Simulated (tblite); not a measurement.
C$_{5}$H$_{12}$Si: geometry relaxation

The run: geometry relaxation of C$_{5}$H$_{12}$Si, SMILES C=CCCC[SiH3]. Method and program: GFN2-xTB geometry optimisation, gas phase (tblite 0.8.0).

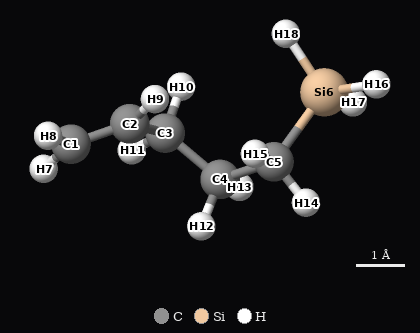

Figure 1. The input geometry (ball-and-stick view, seen at a tilt; atoms are numbered from 1 in the order of the input).

Input:
```
{"job": {"xc": "GFN2-xTB", "basis": "xTB", "kind": "relax"}, "charge": 0, "multiplicity": 1}
C     -3.003800     0.052400     0.197600
C     -1.731500     0.414300     0.069600
C     -0.790000    -0.137200    -0.966600
C      0.301300    -1.034500    -0.411900
C      1.276200    -0.385800     0.591800
Si     2.455100     0.892100    -0.097700
H     -3.468000    -0.669500    -0.469000
H     -3.632900     0.495100     0.975200
H     -1.318900     1.148600     0.766500
H     -0.365800     0.704600    -1.517200
H     -1.372900    -0.713600    -1.709800
H     -0.179500    -1.893500     0.106600
H      0.859900    -1.467000    -1.234000
H      1.896000    -1.183500     1.015900
H      0.720800     0.061100     1.425000
H      3.378000     1.355000     0.986800
H      3.261000     0.310800    -1.197600
H      1.706200     2.057000    -0.614300
```

The first line tells a small driver script what to run in tblite; the rest is the geometry in Å.

Run on 1 CPU thread, shared host.

Run as:
```bash
OMP_NUM_THREADS=1 python <driver script> task.json out
```

The program's output:
```
step      E/eV     max force
  0    -503.72663    1.076
  1    -503.77145    0.382
  2    -503.78217    0.296
  3    -503.78708    0.260
  4    -503.79035    0.187
  5    -503.79378    0.157
  6    -503.79569    0.172
  7    -503.79739    0.102
  8    -503.79847    0.080
  9    -503.79949    0.091
 10    -503.80041    0.084
 11    -503.80145    0.080
 12    -503.80270    0.086
 13    -503.80405    0.094
 14    -503.80510    0.074
 15    -503.80575    0.060
 16    -503.80626    0.058
 17    -503.80686    0.063
 18    -503.80756    0.090
 19    -503.80820    0.080
 20    -503.80869    0.052
 21    -503.80909    0.056
 22    -503.80944    0.050
 23    -503.80975    0.053
 24    -503.81002    0.039
 25    -503.81002    0.039
 26    -503.81016    0.033
 27    -503.81047    0.029
 28    -503.81054    0.029
 29    -503.81082    0.029
 30    -503.81097    0.040
 31    -503.81111    0.026
 32    -503.81124    0.022
 33    -503.81137    0.025
 34    -503.81149    0.027
 35    -503.81162    0.028
 36    -503.81176    0.030
 37    -503.81190    0.030
 38    -503.81201    0.026
 39    -503.81211    0.026
 40    -503.81220    0.022
 41    -503.81232    0.028
 42    -503.81246    0.034
 43    -503.81265    0.036
 44    -503.81290    0.035
 45    -503.81318    0.041
 46    -503.81349    0.051
 47    -503.81383    0.051
 48    -503.81425    0.054
 49    -503.81480    0.057
 50    -503.81547    0.060
 51    -503.81604    0.047
 52    -503.81636    0.032
 53    -503.81655    0.035
 54    -503.81671    0.031
 55    -503.81687    0.032
 56    -503.81703    0.038
 57    -503.81722    0.046
 58    -503.81745    0.047
 59    -503.81770    0.036
 60    -503.81796    0.048
 61    -503.81824    0.049
 62    -503.81856    0.052
 63    -503.81900    0.067
 64    -503.81960    0.071
 65    -503.82027    0.066
 66    -503.82069    0.104
 67    -503.82122    0.040
 68    -503.82146    0.032
 69    -503.82164    0.029
 70    -503.82177    0.036
 71    -503.82193    0.033
 72    -503.82205    0.023
 73    -503.82215    0.026
 74    -503.82223    0.023
 75    -503.82231    0.025
 76    -503.82238    0.016
 77    -503.82242    0.014
 78    -503.82246    0.014
 79    -503.82250    0.020
 80    -503.82256    0.024
 81    -503.82262    0.017
 82    -503.82267    0.014
 83    -503.82271    0.016
 84    -503.82276    0.016
 85    -503.82280    0.013
 86    -503.82283    0.012
 87    -503.82285    0.009
 88    -503.82287    0.014
 89    -503.82290    0.017
 90    -503.82293    0.013
 91    -503.82296    0.011
 92    -503.82297    0.009
 93    -503.82298    0.010
 94    -503.82300    0.013
 95    -503.82302    0.009
 96    -503.82303    0.010
 97    -503.82304    0.011
 98    -503.82306    0.012
 99    -503.82309    0.013
100    -503.82310    0.008
101    -503.82311    0.007
102    -503.82312    0.008
103    -503.82313    0.009
104    -503.82315    0.010
105    -503.82316    0.009
106    -503.82317    0.010
107    -503.82319    0.011
108    -503.82322    0.014
109    -503.82325    0.018
110    -503.82329    0.016
111    -503.82332    0.016
112    -503.82334    0.014
113    -503.82338    0.014
114    -503.82341    0.015
115    -503.82344    0.011
116    -503.82345    0.012
117    -503.82347    0.012
118    -503.82349    0.010
119    -503.82351    0.010
120    -503.82353    0.009
121    -503.82355    0.010
122    -503.82356    0.010
123    -503.82358    0.009
124    -503.82359    0.006
125    -503.82360    0.005
126    -503.82360    0.005
127    -503.82361    0.007
128    -503.82362    0.008
129    -503.82363    0.006
130    -503.82363    0.005
131    -503.82364    0.005
132    -503.82364    0.004
133    -503.82364    0.005
134    -503.82365    0.005
135    -503.82365    0.004
136    -503.82365    0.004
137    -503.82366    0.003
```

Trajectory as extended XYZ (Å, eV, eV/Å), 12 frames, from step=0 to step=137:
```
18
Properties=species:S:1:pos:R:3:forces:R:3 step=0 energy=-503.72663
C    -3.0038    0.0524    0.1976    0.2190   0.2740   0.1360
C    -1.7315    0.4143    0.0696   -0.2600  -0.1830   0.2050
C    -0.7900   -0.1372   -0.9666   -0.6580   0.2380  -0.3690
C     0.3013   -1.0345   -0.4119    0.0260  -0.5340   0.9340
C     1.2762   -0.3858    0.5918   -0.3940  -0.3410   0.0610
Si    2.4551    0.8921   -0.0977    0.6650   0.7480  -0.3090
H    -3.4680   -0.6695   -0.4690    0.1160   0.2130   0.2300
H    -3.6329    0.4951    0.9752    0.2250  -0.2940  -0.4230
H    -1.3189    1.1486    0.7665   -0.0480  -0.2430  -0.2880
H    -0.3658    0.7046   -1.5172    0.2460   0.0610   0.0750
H    -1.3729   -0.7136   -1.7098    0.1350   0.0900   0.3380
H    -0.1795   -1.8935    0.1066    0.0690   0.3940  -0.2080
H     0.8599   -1.4670   -1.2340    0.2170   0.0380  -0.2360
H     1.8960   -1.1835    1.0159   -0.1830  -0.0130   0.0550
H     0.7208    0.0611    1.4250   -0.0080  -0.2270  -0.1230
H     3.3780    1.3550    0.9868   -0.3430  -0.1770  -0.3700
H     3.2610    0.3108   -1.1976   -0.1700   0.1030   0.2160
H     1.7062    2.0570   -0.6143    0.1460  -0.1450   0.0770
18
Properties=species:S:1:pos:R:3:forces:R:3 step=12 energy=-503.80270
C    -2.9856    0.0570    0.1993    0.0400   0.0340   0.0020
C    -1.7195    0.4111    0.0781    0.0540  -0.0350  -0.0290
C    -0.7910   -0.1286   -0.9631    0.0620  -0.0310  -0.0410
C     0.2943   -1.0519   -0.3928    0.0230  -0.0160   0.0580
C     1.2562   -0.3937    0.5992   -0.0050  -0.0020  -0.0350
Si    2.4395    0.9135   -0.1245   -0.0370  -0.0190   0.0140
H    -3.4449   -0.6577   -0.4653    0.0300   0.0080   0.0000
H    -3.6235    0.4721    0.9605   -0.0160  -0.0040   0.0280
H    -1.2863    1.1356    0.7557   -0.0390  -0.0080   0.0080
H    -0.3080    0.7019   -1.4831    0.0030   0.0310   0.0030
H    -1.3648   -0.7039   -1.6940   -0.0190   0.0380  -0.0150
H    -0.2043   -1.8908    0.1040    0.0080  -0.0020  -0.0220
H     0.8713   -1.4575   -1.2306   -0.0400   0.0010   0.0570
H     1.8707   -1.1909    1.0313   -0.0370   0.0690   0.0150
H     0.6861    0.0347    1.4280    0.0450  -0.0490  -0.0540
H     3.3385    1.3440    0.9479    0.0040   0.0120   0.0210
H     3.2390    0.3240   -1.2030   -0.0600  -0.0060  -0.0070
H     1.7235    2.0874   -0.6305   -0.0180  -0.0220  -0.0050
18
Properties=species:S:1:pos:R:3:forces:R:3 step=24 energy=-503.81002
C    -2.9564    0.0572    0.1982    0.0000   0.0090  -0.0030
C    -1.6916    0.4145    0.0766    0.0000  -0.0070   0.0100
C    -0.7645   -0.1207   -0.9679   -0.0140   0.0230  -0.0140
C     0.2944   -1.0665   -0.3871   -0.0360  -0.0020  -0.0120
C     1.2448   -0.3985    0.6048   -0.0250  -0.0210  -0.0070
Si    2.4066    0.9168   -0.1285   -0.0090  -0.0110   0.0010
H    -3.4128   -0.6509   -0.4755    0.0110   0.0060   0.0090
H    -3.5949    0.4581    0.9677    0.0070  -0.0040  -0.0030
H    -1.2639    1.1319    0.7647   -0.0040   0.0030  -0.0050
H    -0.2607    0.7113   -1.4642    0.0130   0.0190  -0.0160
H    -1.3490   -0.6621   -1.7154    0.0270  -0.0250  -0.0120
H    -0.2242   -1.8935    0.1072    0.0010  -0.0110   0.0220
H     0.8712   -1.4902   -1.2137    0.0080   0.0120   0.0110
H     1.8663   -1.1787    1.0525   -0.0050  -0.0040   0.0080
H     0.6620    0.0270    1.4228    0.0200  -0.0040   0.0210
H     3.3115    1.3484    0.9389    0.0170   0.0100  -0.0140
H     3.1639    0.3146   -1.2276    0.0150   0.0030  -0.0120
H     1.6886    2.0877   -0.6368   -0.0260   0.0060   0.0190
18
Properties=species:S:1:pos:R:3:forces:R:3 step=37 energy=-503.81190
C    -2.9541    0.0583    0.1954    0.0050   0.0010   0.0030
C    -1.6908    0.4183    0.0682    0.0100   0.0180  -0.0140
C    -0.7620   -0.1166   -0.9745    0.0120  -0.0100   0.0000
C     0.2895   -1.0637   -0.3821    0.0080  -0.0140   0.0090
C     1.2446   -0.4051    0.6127    0.0090   0.0130  -0.0120
Si    2.4011    0.9131   -0.1268    0.0070   0.0130   0.0010
H    -3.4122   -0.6520   -0.4746    0.0110   0.0030   0.0070
H    -3.5881    0.4569    0.9697   -0.0010   0.0010  -0.0070
H    -1.2609    1.1385    0.7517   -0.0110   0.0040   0.0080
H    -0.2537    0.7126   -1.4719   -0.0030   0.0040   0.0010
H    -1.3379   -0.6650   -1.7236    0.0010   0.0010  -0.0050
H    -0.2353   -1.8866    0.1126   -0.0050  -0.0140   0.0100
H     0.8711   -1.4913   -1.2030   -0.0030  -0.0070  -0.0020
H     1.8644   -1.1917    1.0523   -0.0080   0.0130  -0.0030
H     0.6719    0.0208    1.4383    0.0020  -0.0170  -0.0050
H     3.3277    1.3540    0.9191   -0.0110  -0.0080  -0.0030
H     3.1586    0.3255   -1.2360   -0.0290   0.0080   0.0020
H     1.6575    2.0801   -0.6105    0.0060  -0.0090   0.0090
18
Properties=species:S:1:pos:R:3:forces:R:3 step=49 energy=-503.81480
C    -2.9323    0.0677    0.1855    0.0350  -0.0050   0.0030
C    -1.6721    0.4388    0.0514   -0.0030   0.0200  -0.0340
C    -0.7395   -0.1170   -0.9801   -0.0270   0.0020   0.0200
C     0.2876   -1.0787   -0.3665   -0.0320  -0.0020  -0.0240
C     1.2479   -0.4213    0.6230   -0.0230  -0.0150  -0.0230
Si    2.3694    0.9232   -0.1206   -0.0130   0.0010  -0.0040
H    -3.3747   -0.6668   -0.4703   -0.0080   0.0360   0.0420
H    -3.5721    0.4767    0.9512    0.0140  -0.0260  -0.0490
H    -1.2534    1.1816    0.7195    0.0060  -0.0340  -0.0330
H    -0.2130    0.7004   -1.4807   -0.0160  -0.0370   0.0350
H    -1.3158   -0.6616   -1.7332    0.0030   0.0110   0.0330
H    -0.2557   -1.8831    0.1398   -0.0100   0.0040  -0.0050
H     0.8592   -1.5333   -1.1795    0.0330   0.0090   0.0070
H     1.8836   -1.2060    1.0418   -0.0070   0.0150   0.0190
H     0.6746   -0.0162    1.4587    0.0300  -0.0050   0.0060
H     3.3401    1.3360    0.8955    0.0010  -0.0110  -0.0080
H     3.0615    0.3680   -1.2871    0.0030   0.0170   0.0040
H     1.5961    2.0980   -0.5313    0.0140   0.0180   0.0110
18
Properties=species:S:1:pos:R:3:forces:R:3 step=62 energy=-503.81856
C    -2.9013    0.0864    0.1744   -0.0010  -0.0130  -0.0040
C    -1.6460    0.4609    0.0166    0.0010   0.0190   0.0060
C    -0.7177   -0.1355   -0.9918   -0.0020  -0.0110  -0.0100
C     0.2789   -1.1070   -0.3469    0.0240   0.0080  -0.0050
C     1.2416   -0.4414    0.6359    0.0100   0.0020  -0.0060
Si    2.3187    0.9420   -0.1094   -0.0090  -0.0130   0.0130
H    -3.3381   -0.6783   -0.4465   -0.0380  -0.0160  -0.0110
H    -3.5461    0.5185    0.9208    0.0100   0.0120   0.0030
H    -1.2257    1.2298    0.6493    0.0260   0.0290   0.0240
H    -0.1630    0.6572   -1.4987   -0.0010   0.0050   0.0040
H    -1.3008   -0.6737   -1.7417   -0.0040  -0.0520  -0.0060
H    -0.2859   -1.8952    0.1619    0.0170   0.0340   0.0230
H     0.8609   -1.5854   -1.1386    0.0010   0.0130  -0.0280
H     1.9046   -1.2149    1.0325   -0.0100  -0.0020   0.0070
H     0.6844   -0.0575    1.4926   -0.0150  -0.0060  -0.0260
H     3.3680    1.2836    0.8541   -0.0070  -0.0110  -0.0040
H     2.9224    0.4682   -1.3573    0.0030  -0.0080  -0.0010
H     1.5363    2.1487   -0.3904   -0.0060   0.0110   0.0210
18
Properties=species:S:1:pos:R:3:forces:R:3 step=74 energy=-503.82223
C    -2.8908    0.1065    0.1704    0.0060  -0.0150   0.0160
C    -1.6325    0.4620   -0.0102   -0.0030   0.0100   0.0030
C    -0.7147   -0.1672   -1.0091   -0.0110   0.0030   0.0040
C     0.2888   -1.1199   -0.3479   -0.0060  -0.0070  -0.0030
C     1.2384   -0.4420    0.6370    0.0010   0.0000   0.0030
Si    2.3000    0.9591   -0.0911    0.0100   0.0150  -0.0080
H    -3.3512   -0.6707   -0.4186    0.0070   0.0070  -0.0090
H    -3.5170    0.5695    0.9145    0.0010   0.0090  -0.0080
H    -1.1993    1.2457    0.5970    0.0070   0.0010   0.0050
H    -0.1651    0.6129   -1.5420   -0.0030  -0.0100  -0.0060
H    -1.3023   -0.7339   -1.7353   -0.0030   0.0020  -0.0030
H    -0.2711   -1.9025    0.1729   -0.0080  -0.0150  -0.0010
H     0.8739   -1.6033   -1.1343    0.0170   0.0080  -0.0060
H     1.9054   -1.2083    1.0393    0.0020  -0.0070   0.0060
H     0.6667   -0.0665    1.4874   -0.0080   0.0010   0.0030
H     3.4016    1.2256    0.8366    0.0020   0.0080  -0.0010
H     2.8393    0.5497   -1.3906   -0.0060  -0.0060   0.0030
H     1.5213    2.1895   -0.2589   -0.0050  -0.0050   0.0020
18
Properties=species:S:1:pos:R:3:forces:R:3 step=87 energy=-503.82285
C    -2.8845    0.1145    0.1720    0.0050  -0.0010   0.0040
C    -1.6250    0.4647   -0.0100    0.0060  -0.0060   0.0020
C    -0.7152   -0.1746   -1.0097    0.0010  -0.0030  -0.0040
C     0.2936   -1.1241   -0.3515    0.0010   0.0020   0.0030
C     1.2341   -0.4429    0.6407    0.0030  -0.0030   0.0030
Si    2.2937    0.9616   -0.0863   -0.0060  -0.0030   0.0020
H    -3.3448   -0.6624   -0.4176   -0.0050   0.0080   0.0010
H    -3.5118    0.5840    0.9110    0.0040   0.0020   0.0000
H    -1.1850    1.2471    0.5941   -0.0030   0.0020  -0.0010
H    -0.1685    0.5991   -1.5546   -0.0020   0.0040   0.0020
H    -1.3106   -0.7452   -1.7263    0.0020  -0.0030  -0.0080
H    -0.2612   -1.9160    0.1615    0.0010   0.0000  -0.0030
H     0.8874   -1.5953   -1.1393   -0.0020   0.0040   0.0040
H     1.8999   -1.2079    1.0478    0.0080   0.0010   0.0020
H     0.6550   -0.0694    1.4872   -0.0010  -0.0010  -0.0030
H     3.4061    1.2281    0.8289   -0.0070  -0.0020  -0.0020
H     2.8176    0.5540   -1.3928   -0.0020   0.0030   0.0040
H     1.5102    2.1910   -0.2383   -0.0020  -0.0020  -0.0050
18
Properties=species:S:1:pos:R:3:forces:R:3 step=99 energy=-503.82309
C    -2.8796    0.1221    0.1729    0.0000  -0.0010  -0.0010
C    -1.6185    0.4639   -0.0128   -0.0010   0.0000   0.0060
C    -0.7115   -0.1802   -1.0119   -0.0010   0.0030   0.0000
C     0.2974   -1.1284   -0.3523    0.0020  -0.0010   0.0030
C     1.2321   -0.4463    0.6444    0.0050   0.0010   0.0020
Si    2.2831    0.9641   -0.0837   -0.0080  -0.0040   0.0100
H    -3.3479   -0.6520   -0.4137   -0.0020   0.0000   0.0000
H    -3.5012    0.5981    0.9126    0.0020   0.0010  -0.0020
H    -1.1751    1.2465    0.5885    0.0050   0.0000   0.0010
H    -0.1647    0.5928   -1.5575    0.0030   0.0040  -0.0070
H    -1.3066   -0.7516   -1.7281   -0.0050  -0.0010  -0.0010
H    -0.2569   -1.9236    0.1555    0.0000  -0.0050   0.0030
H     0.8963   -1.5943   -1.1391   -0.0030  -0.0060  -0.0020
H     1.9026   -1.2076    1.0510   -0.0010  -0.0020  -0.0040
H     0.6494   -0.0781    1.4906    0.0020   0.0020  -0.0030
H     3.4001    1.2293    0.8257   -0.0040   0.0040  -0.0010
H     2.7984    0.5615   -1.3947    0.0060   0.0000  -0.0030
H     1.4941    2.1902   -0.2306   -0.0010   0.0050   0.0000
18
Properties=species:S:1:pos:R:3:forces:R:3 step=112 energy=-503.82334
C    -2.8750    0.1329    0.1744    0.0070  -0.0010   0.0020
C    -1.6103    0.4615   -0.0109    0.0010   0.0030  -0.0080
C    -0.7105   -0.1864   -1.0141    0.0040  -0.0010   0.0000
C     0.2987   -1.1357   -0.3556   -0.0040  -0.0020   0.0010
C     1.2331   -0.4521    0.6409   -0.0080  -0.0040   0.0020
Si    2.2726    0.9692   -0.0814    0.0050  -0.0030  -0.0060
H    -3.3525   -0.6338   -0.4146   -0.0040   0.0040   0.0030
H    -3.4886    0.6136    0.9177   -0.0070  -0.0050  -0.0040
H    -1.1584    1.2369    0.5936    0.0040   0.0000  -0.0020
H    -0.1630    0.5843   -1.5629   -0.0030   0.0000  -0.0020
H    -1.3108   -0.7558   -1.7280    0.0030  -0.0020   0.0100
H    -0.2556   -1.9302    0.1535    0.0000  -0.0020   0.0030
H     0.8964   -1.6043   -1.1421   -0.0020   0.0090   0.0000
H     1.9074   -1.2111    1.0450    0.0080  -0.0020  -0.0110
H     0.6498   -0.0903    1.4892   -0.0040   0.0050   0.0060
H     3.3774    1.2538    0.8366    0.0010  -0.0020   0.0060
H     2.8063    0.5656   -1.3852    0.0000   0.0060   0.0010
H     1.4741    2.1883   -0.2392   -0.0030  -0.0070  -0.0020
18
Properties=species:S:1:pos:R:3:forces:R:3 step=124 energy=-503.82359
C    -2.8702    0.1464    0.1756    0.0010   0.0010  -0.0020
C    -1.6026    0.4627   -0.0115   -0.0010   0.0000   0.0000
C    -0.7113   -0.1946   -1.0158    0.0010  -0.0010   0.0020
C     0.2997   -1.1416   -0.3573    0.0000  -0.0010   0.0000
C     1.2351   -0.4582    0.6382    0.0000  -0.0010  -0.0020
Si    2.2634    0.9740   -0.0781    0.0030   0.0010  -0.0040
H    -3.3562   -0.6135   -0.4151   -0.0020  -0.0010   0.0030
H    -3.4796    0.6306    0.9201    0.0010   0.0030  -0.0040
H    -1.1399    1.2317    0.5928   -0.0050   0.0030   0.0010
H    -0.1658    0.5705   -1.5745   -0.0040  -0.0010   0.0020
H    -1.3178   -0.7684   -1.7207    0.0020   0.0010   0.0030
H    -0.2524   -1.9370    0.1531    0.0000  -0.0010  -0.0030
H     0.8968   -1.6081   -1.1452    0.0010  -0.0010   0.0020
H     1.9169   -1.2161    1.0321    0.0030   0.0000  -0.0020
H     0.6555   -0.1045    1.4927   -0.0020  -0.0030  -0.0010
H     3.3543    1.2705    0.8527    0.0020   0.0030   0.0020
H     2.8158    0.5806   -1.3771   -0.0010  -0.0010   0.0020
H     1.4495    2.1813   -0.2451    0.0000   0.0010   0.0010
18
Properties=species:S:1:pos:R:3:forces:R:3 step=137 energy=-503.82366
C    -2.8713    0.1506    0.1759   -0.0020   0.0020  -0.0020
C    -1.6025    0.4624   -0.0107    0.0000   0.0000   0.0000
C    -0.7125   -0.1976   -1.0144    0.0000   0.0000   0.0000
C     0.3014   -1.1433   -0.3587    0.0000  -0.0010   0.0010
C     1.2373   -0.4604    0.6367    0.0010   0.0000   0.0010
Si    2.2627    0.9755   -0.0767   -0.0010   0.0000   0.0020
H    -3.3599   -0.6097   -0.4123    0.0010  -0.0020   0.0000
H    -3.4799    0.6401    0.9175    0.0010   0.0000   0.0010
H    -1.1394    1.2325    0.5919    0.0000   0.0000   0.0000
H    -0.1696    0.5671   -1.5761    0.0010   0.0010   0.0000
H    -1.3202   -0.7731   -1.7166   -0.0010   0.0000  -0.0010
H    -0.2485   -1.9409    0.1505    0.0010  -0.0010   0.0020
H     0.8984   -1.6075   -1.1481    0.0000   0.0010  -0.0010
H     1.9219   -1.2176    1.0271    0.0000  -0.0010  -0.0020
H     0.6579   -0.1113    1.4932    0.0000   0.0020   0.0000
H     3.3487    1.2771    0.8585    0.0000   0.0000  -0.0010
H     2.8210    0.5820   -1.3729    0.0000   0.0000  -0.0010
H     1.4458    2.1803   -0.2478    0.0000   0.0000   0.0000
```

Results in brief:

- outcome: converged
- total energy: −503.8237 eV
- wall time: 0.79 s
- peak memory: 0.19 GiB

Hardware used: one thread of Arm Neoverse V1. The machine was shared with other jobs.
